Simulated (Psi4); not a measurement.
**MN15/def2-SV(P) (core potential, sweep point 1) run of AuF (SMILES [F][Au])**

Aim: the vertical singlet–triplet gap of AuF at MN15/def2-SV(P) (core potential, sweep point 1), from 2 runs. 

Program for the calculation: Psi4 1.11.

## Step 1: The structure to begin with

AuF: 2 atoms, total charge 0, spin state singlet. As SMILES, `[F][Au]`. The shape is that of a PBE0-D4/def2-TZVP optimisation.

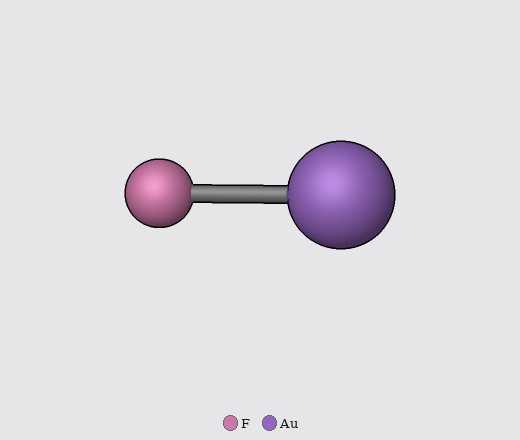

The structure, seen from a chosen angle (fluorine pink, gold purple).

## Step 2: A single-point energy at MN15/def2-SV(P) (core potential, sweep point 1)

Contents of input.in:

```
memory 1.6 GB

molecule {
  F      1.58680303    -0.61812942     0.78480326
  Au    -1.53124508     0.50455688    -0.77724436
  units bohr
  symmetry c1
}

set {
  basis                def2-SV(P)
  puream               true
  scf_type             pk
  dft_radial_points    99
  dft_spherical_points 590
}

e_tot, wfn = energy("mn15", return_wfn=True)
```

Started as:

```console
$ psi4 input.in input.out -n 1
```

input.out:

```text
[...]
    !!!  WARNING: ECP capability is in beta. Please check occupations closely.  !!!
[...]
  Running in c1 symmetry.
[...]
  Nuclear repulsion =   46.674225269671112
[...]
  Multiplicity = 1
[...]
  Nalpha       = 14
  Nbeta        = 14
[...]
    Number of basis functions: 39
[...]
   @RKS iter   1:  -234.97858775233408   -4.80040e-01   1.42162e-02 ADIIS/DIIS
[...]
   @RKS iter  10:  -235.12518041617716   -3.41419e-09   1.24975e-07 DIIS
[...]
    Orbital Energies [Eh]
    ---------------------
    Doubly Occupied:
       1A    -24.220439     2A     -4.149320     3A     -2.366984
       4A     -2.346472     5A     -2.346472     6A     -1.098259
       7A     -0.478732     8A     -0.443331     9A     -0.443331
      10A     -0.372233    11A     -0.372233    12A     -0.347994
      13A     -0.347993    14A     -0.336337
[...]
  @RKS Final Energy:  -235.12518041617716
   => Energetics <=
    Nuclear Repulsion Energy =             46.6742252696711120
    One-Electron Energy =                -470.9642934438894031
    Two-Electron Energy =                 202.4653442134095371
    DFT Exchange-Correlation Energy =     -13.3004564553684332
    Empirical Dispersion Energy =           0.0000000000000000
    VV10 Nonlocal Energy =                  0.0000000000000000
    Total Energy =                       -235.1251804161771588
[...]
 Multipole Moments:
 ------------------------------------------------------------------------------------
     Multipole            Electronic (a.u.)      Nuclear  (a.u.)        Total (a.u.)
 ------------------------------------------------------------------------------------
 L = 1.  Multiply by 2.5417464519 to convert [e a0] to [Debye]
 Dipole X            :         -0.0000000            0.0000000           -0.0000000
 Dipole Y            :         -0.0000002           -0.0000000           -0.0000002
 Dipole Z            :        -25.5540992           23.9489872           -1.6051119
 Magnitude           :                                                    1.6051119
[...]
```

Wall time 2.9 s (1 thread of AMD EPYC 9R45 (Zen 5), shared host); peak memory 0.49 GiB.

## Step 3: The triplet, same level

Contents of calc.inp:

```
memory 1600 mb

molecule molecule1 {
  0 3
  F      1.58680303    -0.61812942     0.78480326
  Au    -1.53124508     0.50455688    -0.77724436
  units au
  symmetry c1
}

set reference uks
set puream true
set scf_type pk
set dft_radial_points 99
set dft_spherical_points 590
set maxiter 150

energy_value = energy("mn15/def2-SV(P)")
print_variables()
```

Started as:

```console
$ psi4 calc.inp calc.out -n 1
```

calc.out:

```text
[...]
    !!!  WARNING: ECP capability is in beta. Please check occupations closely.  !!!
[...]
  Running in c1 symmetry.
[...]
  Nuclear repulsion =   46.674225269671112
[...]
  Multiplicity = 3
[...]
  Nalpha       = 15
  Nbeta        = 13
[...]
    Number of basis functions: 39
[...]
   @UKS iter   1:  -234.91809468066688   -4.19547e-01   1.46980e-02 DIIS/ADIIS
[...]
   @UKS iter  11:  -235.05433517577455   -4.41175e-08   8.94801e-07 DIIS
[...]
   @S^2 Observed:                2.003481671E+00
[...]
    Orbital Energies [Eh]
    ---------------------
    Alpha Occupied:
       1A    -24.230678     2A     -4.207977     3A     -2.425539
       4A     -2.404868     5A     -2.404866     6A     -1.124402
       7A     -0.536186     8A     -0.478521     9A     -0.478521
      10A     -0.432189    11A     -0.432189    12A     -0.396237
      13A     -0.382381    14A     -0.382381    15A     -0.270881
    Alpha Virtual:
      16A      0.007112    17A      0.007112    18A      0.073195
      19A      0.154597    20A      0.448201    21A      0.448201
      22A      0.466933    23A      0.477052    24A      0.477053
      25A      0.727300    26A      0.727302    27A      0.820946
[...]
  @UKS Final Energy:  -235.05433517577455
   => Energetics <=
    Nuclear Repulsion Energy =             46.6742252696711120
    One-Electron Energy =                -469.9613135192469144
    Two-Electron Energy =                 201.4979086659199652
    DFT Exchange-Correlation Energy =     -13.2651555921187185
    Empirical Dispersion Energy =           0.0000000000000000
    VV10 Nonlocal Energy =                  0.0000000000000000
    Total Energy =                       -235.0543351757745540
[...]
 Multipole Moments:
 ------------------------------------------------------------------------------------
     Multipole            Electronic (a.u.)      Nuclear  (a.u.)        Total (a.u.)
 ------------------------------------------------------------------------------------
 L = 1.  Multiply by 2.5417464519 to convert [e a0] to [Debye]
 Dipole X            :         -0.0000009            0.0000000           -0.0000009
 Dipole Y            :         -0.0000931           -0.0000000           -0.0000931
 Dipole Z            :        -24.6442555           23.9489872           -0.6952683
 Magnitude           :                                                    0.6952683
[...]
```

It took 4.5 s on 1 thread of AMD EPYC 9R45 (Zen 5), shared host; peak memory 0.49 GiB.

## Step 4: Results

At MN15/def2-SV(P) (core potential, sweep point 1):

| quantity | value |
| --- | --- |
| singlet: total energy | -235.12518 Eh |
| singlet: dipole moment | 4.08 D |
| singlet: HOMO energy | -9.15 eV |
| singlet: LUMO energy | -3.44 eV |
| singlet: HOMO–LUMO gap | 5.71 eV |
| triplet: total energy | -235.05434 Eh |
| triplet: dipole moment | 1.77 D |
| triplet: HOMO energy (highest over α and β) | -7.37 eV |
| triplet: LUMO energy (lowest over α and β) | -5.65 eV |
| triplet: ⟨S²⟩ | 2.003 |
| vertical energy of the triplet above the singlet | 1.928 eV |

In words: At this shape the triplet lies 1.93 eV (44 kcal/mol) above the singlet.
